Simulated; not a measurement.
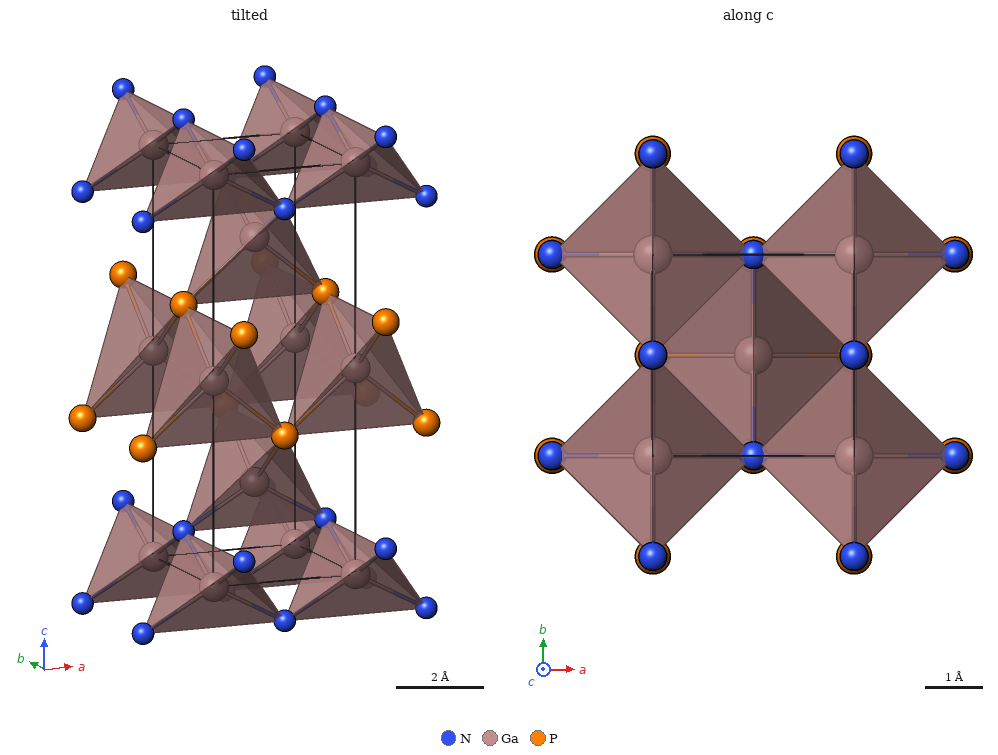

Shown here is a polyhedral view of the crystal, taken slightly off an axis and along the c axis. One conventional unit cell is outlined, and atoms on its boundary appear in each equivalent place. A few atoms beyond the faces are included.

Ga₂PN, space group P-4m2 (No. 115), a = 3.55 Å, b = 3.55 Å, c = 9.72 Å, α = 90.00°, β = 90.00°, γ = 90.00°.

Results below were computed with difference of finished runs, DFT, PBE0, plane waves, PAW; the settings were a 420 eV plane-wave basis.

How large a gap does the method give, if there is one?

A semiconductor at this level, with a gap of 2.14 eV.

The model was built from a structure type filled with these elements by a generator (whether the compound takes this form wasn't checked). Earlier steps of the study may have refined or changed the cell and positions. It was the input of a calculation with the program.
